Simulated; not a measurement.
**What NaNF6 (built on the sites of a database entry of NaSbF6) distorts into**

Wanted: the energy along a soft mode of NaNF6 (built on the sites of a database entry of NaSbF6) and the structure at the end.

Calculated with an electronic-structure code; DFT PBEsol, scalar-relativistic, plane waves, PAW.

The structure was built from a prototype and need not be the compound's stable phase.

### Step 1. Set-up

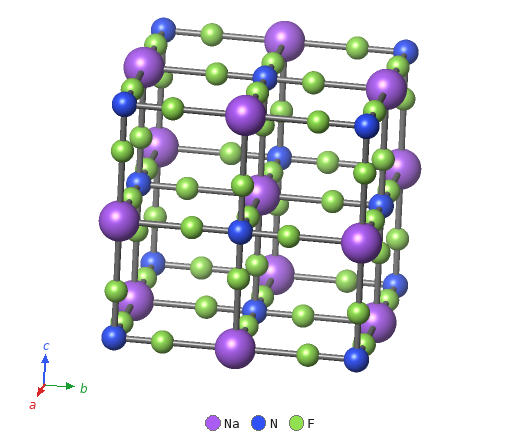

The cell as given, slightly off an axis (sodium purple, nitrogen blue, fluorine green). This picture shows the conventional cell, with its axes. Some periodic images of atoms are drawn too.

### Step 2. Phonons on a q mesh

The cell comes from relaxations at this level that are not shown. Stability and thermal properties need the whole zone. Linear response on a 2×2×2 q mesh gives force constants as far as a supercell of that size would, and the tensors from the zone-centre run are typed in so that the long-range dipole term is interpolated apart.

input.yaml reads:

```yaml
crystal:
  lattice:
    - [0.0, 3.8883187031, 3.8883187031]
    - [3.8883187031, 0.0, 3.8883187031]
    - [3.8883187031, 3.8883187031, 0.0]
  atoms:
    - { symbol: Na, position: [0.5, 0.5, 0.5] }
    - { symbol: "N", position: [0.0, 0.0, 0.0] }
    - { symbol: F, position: [0.8001369953, 0.1998630047, 0.1998630047] }
    - { symbol: F, position: [0.1998630047, 0.8001369953, 0.1998630047] }
    - { symbol: F, position: [0.1998630047, 0.8001369953, 0.8001369953] }
    - { symbol: F, position: [0.8001369953, 0.1998630047, 0.8001369953] }
    - { symbol: F, position: [0.1998630047, 0.1998630047, 0.8001369953] }
    - { symbol: F, position: [0.8001369953, 0.8001369953, 0.1998630047] }
kpoints:
  mp_grid: { grid: [6, 6, 6] }
hamiltonian:
  xc: pbesol
scf:
  occupations: { method: fixed }
output:
  eigenvalues: true
phonons:
  method: dfpt
  qmesh: [2, 2, 2]
  temperatures: { t_max: 1000, t_step: 50 }
  qpath:
    path:
      - [[0.0, 0.0, 0.0], [0.5, 0.0, 0.5], [0.625, 0.25, 0.625]]
      - [[0.375, 0.375, 0.75], [0.0, 0.0, 0.0], [0.5, 0.5, 0.5], [0.5, 0.25, 0.75], [0.5, 0.0, 0.5]]
    npoints: 10
  non_analytic_term:
    high_frequency_dielectric_tensor: [[1.9293, 0.0, 0.0], [0.0, 1.9293, 0.0], [0.0, 0.0, 1.9293]]
    born_effective_charges:
      - { species: Na, tensor: [[1.2919, 0.0, 0.0], [0.0, 1.2919, 0.0], [0.0, 0.0, 1.2919]] }
      - { species: "N", tensor: [[3.3514, 0.0, 0.0], [0.0, 3.3514, 0.0], [0.0, 0.0, 3.3514]] }
      - { species: F, tensor: [[-1.6037, 0.0, 0.0], [0.0, -0.359, 0.0], [0.0, 0.0, -0.359]] }
      - { species: F, tensor: [[-0.359, 0.0, 0.0], [0.0, -1.6037, 0.0], [0.0, 0.0, -0.359]] }
      - { species: F, tensor: [[-1.6037, 0.0, 0.0], [0.0, -0.359, 0.0], [0.0, 0.0, -0.359]] }
      - { species: F, tensor: [[-0.359, 0.0, 0.0], [0.0, -1.6037, 0.0], [0.0, 0.0, -0.359]] }
      - { species: F, tensor: [[-0.359, 0.0, 0.0], [0.0, -0.359, 0.0], [0.0, 0.0, -1.6037]] }
      - { species: F, tensor: [[-0.359, 0.0, 0.0], [0.0, -0.359, 0.0], [0.0, 0.0, -1.6037]] }
    source: "zone-centre run at this cell"
```

Launch:

```console
> dft run input.yaml --threads 8 --pin off --max-ram 14336MiB --backend cpu --events-out ev --progress --plain --runs-dir out
```

Numbers of over 12 decimals in the logs are rounded to 6 here.

Log:

```text
Warning: phonons: the dynamical matrix that this run interpolates holds no multipole term above the dipole-dipole one, and a site of this crystal is no centre of inversion, so its interpolated transverse optical and acoustic branches and sound speeds can stay off near Gamma, and the density of states and the thermodynamics with them. What a run solves at a wave vector of phonons.qpoints, Gamma apart, where the deck admits one, is free of this, and under fd what a larger phonons.supercell samples
Engine: dft, aarch64-unknown-linux-gnu
Pseudopotentials: kind: paw
Pseudopotential: Na, paw, valence charge 9, recommended cutoff 420 eV (normal), Na.paw
Pseudopotential: N, paw, valence charge 5, recommended cutoff 420 eV (normal), N.paw
Pseudopotential: F, paw, valence charge 7, recommended cutoff 420 eV (normal), F.paw
Functional definition: PBEsol
  exchange = pbesol_x
  correlation = pbesol_c
Crystal: 8 atoms, lattice volume = 117.575 Å³
Basis set: ecut = 420 eV, 2277 PW (Γ), exchange–correlation on 80×80×80 points (8 copies of the dense FFT grid, shifted against one another)
Bands: 36, of which v1, the nominal top of the filled ones, is band 28 counted from 1 (27 counted from 0)
Symmetry: 48 space group operations
k-points: 16 of 216
Non-local potential: Na, projectors of the file, l = 0: 3, l = 1: 2, l = 2: 1
Non-local potential: N, projectors of the file, l = 0: 2, l = 1: 2, l = 2: 1
Non-local potential: F, projectors of the file, l = 0: 2, l = 1: 2, l = 2: 1
PAW form: soft (Blöchl's): semilocal exchange-correlation on the pseudo side does not see the compensation charge
PAW frozen core: Na, regenerated for the run's functional, and the local potential with it (the file was generated under x = pbe(κ = 0.804, μ = 0.219515), c = pbe(β = 0.066725))
PAW frozen core: N, regenerated for the run's functional, and the local potential with it (the file was generated under x = pbe(κ = 0.804, μ = 0.219515), c = pbe(β = 0.066725))
PAW frozen core: F, regenerated for the run's functional, and the local potential with it (the file was generated under x = pbe(κ = 0.804, μ = 0.219515), c = pbe(β = 0.066725))
PAW one-centre angular grid: Na, 110 points (default); XC on 64 Gauss nodes
PAW one-centre angular grid: N, 110 points (default); XC on 64 Gauss nodes
PAW one-centre angular grid: F, 110 points (default); XC on 64 Gauss nodes
Initial density: superposition of atomic densities (neutral atoms: chi_scale 0, normalization atom), corrected by the library's trained network
Initial wavefunctions: pseudopotential atomic-orbital guess
Functional: x = pbesol(κ = 0.804, μ = 0.123457), c = pbesol(β = 0.046)
SCF iter   1: F=—  HF=-6645.604632 eV  |F-HF|=—  |Δ(HF+E_count)|=         —  Δρ=9.05e-3  dr2=3.63e-2  ethr=1.77e-3  ⟨swp⟩=4.0  Hψ=2115  notcnv=0  defer=65
preconditioner: auto → Resta (q_TF=auto, 2.411 Å⁻¹)  ε∞=3.1  [insulator: Δε(μ)=1.841 eV  Ē_g=17.308 eV  n_scr=26 (ndim 8)  ℏωp=25.2 eV  f_vac=0.362  ε∞_Penn≈3.1]
SCF iter   2: F=—  HF=-6645.595304 eV  |F-HF|=—  |Δ(HF+E_count)|=   9.33e-3  Δρ=3.16e-3  dr2=4.33e-3  ethr=6.48e-5  ⟨swp⟩=2.8  Hψ=1147  notcnv=0  defer=91
SCF iter   3: F=—  HF=-6645.595511 eV  |F-HF|=—  |Δ(HF+E_count)|=   2.07e-4  Δρ=1.12e-3  dr2=1.48e-3  ethr=7.73e-6  ⟨swp⟩=3.0  Hψ=860  notcnv=0  defer=92
SCF iter   4: F=—  HF=-6645.595348 eV  |F-HF|=—  |Δ(HF+E_count)|=   1.64e-4  Δρ=4.71e-4  dr2=1.77e-4  ethr=2.65e-6  ⟨swp⟩=2.2  Hψ=779  notcnv=0  defer=92
SCF iter   5: F=—  HF=-6645.595428 eV  |F-HF|=—  |Δ(HF+E_count)|=   7.99e-5  Δρ=8.40e-5  dr2=1.55e-5  ethr=3.16e-7  ⟨swp⟩=2.2  Hψ=750  notcnv=0  defer=64
SCF iter   6: F=—  HF=-6645.595444 eV  |F-HF|=—  |Δ(HF+E_count)|=   1.69e-5  Δρ=2.08e-5  dr2=1.18e-6  ethr=2.77e-8  ⟨swp⟩=2.1  Hψ=664  notcnv=0  defer=64
SCF iter   7: F=—  HF=-6645.595447 eV  |F-HF|=—  |Δ(HF+E_count)|=   2.23e-6  Δρ=5.30e-6  dr2=4.10e-8  ethr=2.11e-9  ⟨swp⟩=2.2  Hψ=730  notcnv=0  defer=61
SCF iter   8: F=—  HF=-6645.595447 eV  |F-HF|=—  |Δ(HF+E_count)|=   3.95e-8  Δρ=3.38e-6  dr2=5.34e-9  ethr=7.32e-11  ⟨swp⟩=2.0  Hψ=922  notcnv=0  defer=61
SCF iter   9: F=—  HF=-6645.595447 eV  |F-HF|=—  |Δ(HF+E_count)|=  4.18e-11  Δρ=4.42e-7  dr2=1.04e-10  ethr=9.54e-12  ⟨swp⟩=2.0  Hψ=847  notcnv=0  defer=61
SCF iter  10: F=—  HF=-6645.595447 eV  |F-HF|=—  |Δ(HF+E_count)|=  3.27e-10  Δρ=1.35e-7  dr2=1.26e-11  ethr=1.00e-12  ⟨swp⟩=10.9  Hψ=3068  notcnv=0
SCF iter  11: F=-6645.595447 eV  HF=-6645.595447 eV  |F-HF|=3.64e-12  |Δ(HF+E_count)|=  1.18e-11  Δρ=3.42e-8  dr2=6.60e-13  ethr=1.00e-12  ⟨swp⟩=5.0  Hψ=2180  notcnv=0
SCF 1 converged in 11 iterations: F = -6645.595447 eV  dr2 = 6.60e-13
  greatest PAW one-centre occupation: 0.999 electrons in one spin orbital (limit 2), on the Na atom at site 0 (counted from 0), in its partial waves of l = 0
NSCF: frozen V_eff on 16 k-points
NSCF: frozen V_eff on 46 k-points
DFPT response loops at q = (0, 0, 0) (fractional): preconditioner auto → none (the input reference at scf.mixing.eps_inf says where Resta's filter doesn't serve); β = 0.50; Broyden in place of MSR1
NSCF: frozen V_eff on 224 k-points
DFPT response loops at q = (0, 0, -0.5) (fractional): mixed as the last ones told, above
NSCF: frozen V_eff on 136 k-points
DFPT response loops at q = (0, -0.5, -0.5) (fractional): mixed as the last ones told, above
SCF converged after 11 iterations
Free energy (F): -6645.595447 eV
Harris-Foulkes:  -6645.595447 eV  (|F-HF|=3.64e-12)
Internal energy: -6645.595447 eV  (E = F + TS)
E sigma→0 (E₀):  -6645.595447 eV
Fermi energy:    -1.940786 eV
--- Per-component energies (eV) ---
  E_band       = -696.487539
  E_kinetic    = 1469.489033
  E_local      = -6559.243581  (includes V_loc(G=0)·N_el)
  E_nonlocal   = 603.261616
  E_hartree    = 2480.011970
  E_xc         = -562.385828
  E_vxc        = -724.345231  (∫ρ·V_xc dr)
  E_paw        = -1531.882022  (= ΣΔE_a)
  E_vpaw       = -445.685836  (= ΣTr[D̂ρ^β])
  E_aug_tail   = 0.012567  (compensation charges beyond the density's cutoff)
  E_ewald      = -2545.196648
  E_core_change = 0.337448  (= ΣΔE_core)
  E_smearing   = -0.000000  (= −TS)
  E_closure    = 0.000000  (closes the sum)
  Σ components = -6645.595447   (vs F -6645.595447, Δ=0.00e0)
--- Band table (eV; the first three rows and the last of 16) ---
  k-point 0: bands = [... 24 lower, -2.9917, -1.9408, -1.9408, -1.9408, -0.0626, 3.6983, 3.6983, 3.6983, ... 4 higher]
  k-point 1: bands = [... 24 lower, -2.9760, -1.9739, -1.9739, -1.9596, 0.0698, 3.6039, 3.7580, 3.7580, ... 4 higher]
  k-point 2: bands = [... 24 lower, -2.9431, -2.0373, -2.0373, -1.9988, 0.3337, 3.4077, 3.8760, 3.8760, ... 4 higher]
  k-point 15: bands = [... 24 lower, -3.0694, -2.1779, -2.1149, -1.9991, 0.5453, 3.7505, 3.8463, 3.8951, ... 4 higher]
--- Phonons (Γ-DFPT): 4 representative perturbations + reference (Σ response iterations 16) ---
  ASR residual: 2.456e-4 → 0.000e0 eV/Å²; symmetrization residual: 2.911e-6 eV/Å²
  ASR residual per site (eV/Å²): 2.46e-4 6.24e-5 7.18e-5 7.18e-5 7.18e-5 7.18e-5 7.18e-5 7.18e-5
  Γ frequencies (cm⁻¹): -69.87 -69.87 -69.87 0.00 0.00 0.00 105.37 105.37 105.37 308.18 308.18 308.18 322.01 322.01 346.72 346.72 346.72 465.17 465.17 465.17 617.17 691.24 691.24 691.24
--- Phonons (arbitrary-q DFPT): 3 irreducible q on the 2×2×2 mesh ---
  q = [0.0000, 0.0000, 0.0000] (star 1, of the zone-centre solve; hermiticity 3.19e-7, symmetrization 1.02e-13): -69.87 -69.87 -69.87 0.00 0.00 0.00 105.37 105.37 105.37 308.18 308.18 308.18 322.01 322.01 346.72 346.72 346.72 465.17 465.17 465.17 617.17 691.24 691.24 691.24
  q = [0.0000, 0.0000, -0.5000] (star 4, 4 solved perturbations in 316 linear systems a pass and spin channel, the states on 112 of 216 k-point pairs; hermiticity 2.71e-7, symmetrization 1.20e-13): -69.44 -69.44 -67.47 42.05 42.05 77.74 127.46 127.46 173.79 307.56 308.68 308.68 319.96 319.96 338.00 338.00 461.29 464.39 464.39 464.80 618.05 676.25 676.25 781.42
  q = [0.0000, -0.5000, -0.5000] (star 3, 9 solved perturbations in 366 linear systems a pass and spin channel, the states on 68 of 216 k-point pairs; hermiticity 4.94e-7, symmetrization 3.32e-13): -69.64 -63.81 -63.81 -15.10 -10.09 -10.09 112.15 112.15 122.60 308.62 308.95 308.95 319.17 368.38 368.38 388.23 403.41 463.67 463.67 465.38 616.45 696.61 696.61 715.88
  sum rule: each row above includes the acoustic sum rule's correction from the zone centre's row sums; it moved no ω² by more than (1.70 cm⁻¹)²
  mesh force constants: q→R imaginary residual 2.45e-17; ASR residual 2.456e-4 → 0.000e0 eV/Å²; symmetrization residual 2.132e-14 eV/Å²
  interpolated dispersion: 63 rows × 24 modes
  density of states and harmonic sums: on the 14×14×14 q-mesh, interpolated from the force constants of a 2×2×2 supercell (with the dipole–dipole term of supplied tensors)
  largest difference from the sums on the solved wave vectors: F 4.06e-1 eV, S 5.30e-4 and C_V 1.23e-4 eV/K
  zero-point energy: 0.457766 eV/cell   skipped modes (ω ≤ 0): 331, of them read as no rigid motion or as one in doubt: 328 (3.069e0 modes/cell left out, lowest -69.87 cm⁻¹)   left out of the sums: 1.28e-1 of the cell's modes: C_V's classical limit lies that fraction below 3 k_B per atom; for a crystal, a wire or a layer, F and S can be off by more, and a phonons.interpolated_qmesh denser along its periods is the remedy for the sampling
```

The job ended after 60 s (8 threads of Arm Neoverse V2, shared host; peak memory 1.4 GiB).

This step gave:

| Quantity | Value |
| --- | --- |
| gap on the k-mesh | 1.878 eV |
| volume per atom | 14.70 Å³ |
| sum-rule residual before enforcement | 2.46e-4 eV/Å² |
| lowest frequency on the path | -69.87 cm⁻¹ |
| point group | m-3m |
| highest frequency on the path or at a solved wavevector | 783.5 cm⁻¹ |
| highest optical mode at the zone centre (no LO-TO term) | 691.2 cm⁻¹ |
| lowest optical zone-centre mode | -69.87 cm⁻¹ |
| lowest mode on the q mesh (acoustic modes at Γ apart) | -69.87 cm⁻¹ |

Frequencies (cm⁻¹) solved at each irreducible wavevector; negative means imaginary. Frequencies by wavevector, by row:

```tsv
q in reciprocal lattice units	star	mode 1	mode 2	mode 3	mode 4	mode 22	mode 23	mode 24
0 0 0	1	-69.9	-69.9	-69.9	0	691.2	691.2	691.2
0 0 -0.5	4	-69.4	-69.4	-67.5	42	676.2	676.2	781.4
0 -0.5 -0.5	3	-69.6	-63.8	-63.8	-15.1	696.6	696.6	715.9
```

Interpolated from a 2×2×2 q mesh, with the LO-TO term (at Γ the limit along the path; where Γ stands inside the path, tables give the limit on arrival). The phonon branches at the labelled points (cm⁻¹):

```tsv
point	branch 1	branch 2	branch 3	branch 4	branch 21	branch 22	branch 23	branch 24
Γ	-70	-70	-70	0	617	691	691	784
X	-70	-64	-64	-15	616	697	697	716
U	-69	-66	-65	2	617	686	709	716
jump to K	-69	-66	-65	2	617	686	709	716
Γ	-70	-70	-70	0	617	691	691	784
L	-69	-69	-68	42	618	676	676	781
W	-68	-68	-64	4	617	700	705	705
X	-70	-64	-64	-15	616	697	697	716
```

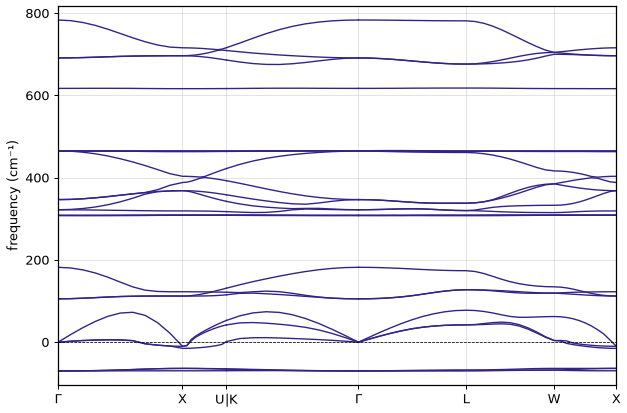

Phonon branches along the path.

Symmetry leaves 3 wavevectors to solve. The lowest mode among them, the acoustic zeros apart, lies at Γ and is imaginary, 69.9i cm⁻¹, so the energy falls along it.

### Step 3. The mode frozen in, largest atomic shift 0 Å

The mode followed lies at Γ with frequency 69.9i cm⁻¹ and is 3-fold degenerate, the softest among the wavevectors solved. At small amplitude the distorted cell has space group no. 148 by a symmetry search on the positions. The undistorted cell that holds it gives the zero of energy on the same k mesh.

input.yaml, the sections that differ from step 2:

```yaml
scf:
  occupations: { method: gaussian, width: 0.02 }
output:
  forces: true
  stress: true
  eigenvalues: true
# crystal, kpoints, hamiltonian: as in step 2
# phonons: removed
```

Log:

```text
[...]
Crystal: 8 atoms, lattice volume = 117.575 Å³
Basis set: ecut = 420 eV, 2277 PW (Γ), exchange–correlation on 80×80×80 points (8 copies of the dense FFT grid, shifted against one another)
Bands: 36, of which v1, the nominal top of the filled ones, is band 28 counted from 1 (27 counted from 0)
Symmetry: 48 space group operations
[...]
k-points: 16 of 216
[...]
k-point 0: bands = [... 24 lower, -2.9917, -1.9407, -1.9407, -1.9407, -0.0626, 3.6984, 3.6984, 3.6984, ... 1 higher]
  k-point 1: bands = [... 24 lower, -2.9760, -1.9739, -1.9739, -1.9596, 0.0699, 3.6039, 3.7581, 3.7581, ... 1 higher]
  k-point 2: bands = [... 24 lower, -2.9430, -2.0373, -2.0373, -1.9988, 0.3338, 3.4077, 3.8761, 3.8761, ... 1 higher]
  k-point 15: bands = [... 24 lower, -3.0694, -2.1779, -2.1149, -1.9991, 0.5454, 3.7506, 3.8463, 3.8951, ... 1 higher]
[key lines of the parts left out:]
SCF converged after 7 iterations
Free energy (F): -6645.595447 eV
Fermi energy:    -1.001548 eV
P = ⅓ Tr σ = 0.0066 GPa (0.066 kbar)
```

Run time: 0.67 s. Hardware: 8 threads; peak memory 0.48 GiB; 4 s of CPU time.

Numbers from this step:

```yaml
pressure: 0.006614 GPa
energy_from_the_undistorted_cell: 0 meV/atom
```

At this level the gap is 1.88 eV on the k-mesh of the self-consistent run, which can miss the band edges.

### Step 4. The mode frozen in, largest atomic shift 0.22 Å

The atoms are moved along the unstable eigenvector, the largest shift by 0.22 Å, with the cell fixed.

input.yaml, the sections that differ from step 3:

```yaml
crystal:
  lattice:
    - [0.0, 3.8883187031, 3.8883187031]
    - [3.8883187031, 0.0, 3.8883187031]
    - [3.8883187031, 3.8883187031, 0.0]
  atoms:
    - { symbol: Na, position: [0.5, 0.5, 0.5] }
    - { symbol: "N", position: [0.0, 0.0, 0.0] }
    - { symbol: F, position: [0.7601290886, 0.1998630047, 0.1998630047] }
    - { symbol: F, position: [0.1998630047, 0.840144902, 0.1998630047] }
    - { symbol: F, position: [0.2398709114, 0.8001369953, 0.8001369953] }
    - { symbol: F, position: [0.8001369953, 0.159855098, 0.8001369953] }
    - { symbol: F, position: [0.159855098, 0.2398709114, 0.8001369953] }
    - { symbol: F, position: [0.840144902, 0.7601290886, 0.1998630047] }
# kpoints, hamiltonian, scf, output: as in step 3
```

Log:

```text
[...]
Crystal: 8 atoms, lattice volume = 117.575 Å³
Basis set: ecut = 420 eV, 2277 PW (Γ), exchange–correlation on 80×80×80 points (8 copies of the dense FFT grid, shifted against one another)
Bands: 36, of which v1, the nominal top of the filled ones, is band 28 counted from 1 (27 counted from 0)
Symmetry: 6 space group operations
[...]
k-points: 40 of 216
[...]
k-point 0: bands = [... 24 lower, -2.9658, -2.0565, -2.0115, -2.0115, -0.2594, 3.4348, 3.4836, 3.4836, ... 1 higher]
  k-point 1: bands = [... 24 lower, -3.0068, -2.0660, -2.0406, -2.0406, -0.1382, 3.3547, 3.5365, 3.5365, ... 1 higher]
  k-point 2: bands = [... 24 lower, -3.0464, -2.0967, -2.0967, -2.0861, 0.0975, 3.1903, 3.6414, 3.6414, ... 1 higher]
  k-point 39: bands = [... 24 lower, -2.9965, -2.1818, -2.1068, -2.0981, 0.2596, 3.4010, 3.5888, 3.6586, ... 1 higher]
[key lines of the parts left out:]
SCF converged after 7 iterations
Free energy (F): -6645.620687 eV
Fermi energy:    -1.135388 eV
P = ⅓ Tr σ = -1.5775 GPa (-15.775 kbar)
```

Elapsed: 1.3 s, on 8 threads; peak memory 0.56 GiB; 8.7 s of CPU time.

This step gave:

```
pressure                         : -1.578 GPa
gap on the k-mesh                : 1.752 eV
energy from the undistorted cell : -3.155 meV/atom
```

The energy, extrapolated to zero smearing, is -3.15 meV/atom against the undistorted cell.

The run ends at a pressure of -1.58 GPa, with forces up to 0.37 eV/Å.

### Step 5. Energy along the mode, all amplitudes (two of the runs are shown above)

An imaginary frequency means negative curvature, so the energy should fall and then rise again as anharmonic terms take over.

This step gave:

```yaml
depth_at_the_lowest_point_sampled: 3.155 meV/atom
largest_atomic_shift_at_that_point: 0.22 Å
```

Energy from the parent against largest atomic shift:

```tsv
largest atomic shift (Å)	energy from the parent (meV/atom)
0.000	0
0.040	-0.201
0.080	-0.761
0.140	-1.99
0.220	-3.15
0.320	-0.358
0.450	18.9
```

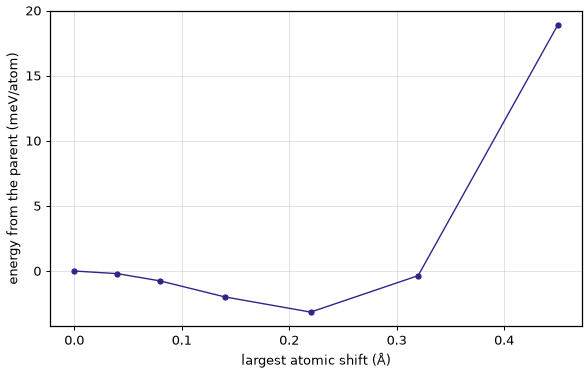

Energy from the parent against largest atomic shift.

Displacement at unit largest shift by atom:

```tsv
atom	x (Å)	y (Å)	z (Å)	size
Na1	0.000	0.000	0.000	0.000
N2	0.000	0.000	0.000	0.000
F3	0.000	-0.707	-0.707	1.000
F4	0.707	0.000	0.707	1.000
F5	0.000	0.707	0.707	1.000
F6	-0.707	0.000	-0.707	1.000
F7	0.707	-0.707	0.000	1.000
F8	-0.707	0.707	0.000	1.000
```

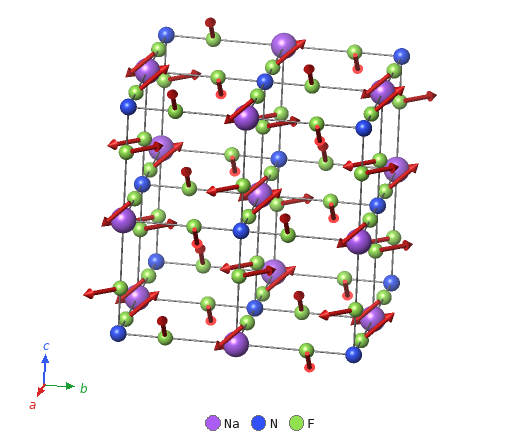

Displacement at unit largest shift as arrows, the longest 1.000 Å. Some periodic images of atoms are drawn too.

The lowest of the steps tried is at 0.22 Å, 3.15 meV/atom below the parent; the bottom of the well need not coincide with a step.

(Part 1 of 3 ends here.)

[Logs are printed without paths, hosts, clocks, repeated set-up lines and the standing remarks that a program may print on its own settings, such as how far it seeks lower states.]

[Hosts, paths, dates, database ids (printed as entryN), source tags and the programs' standing remarks are cut or masked in the printed files.]
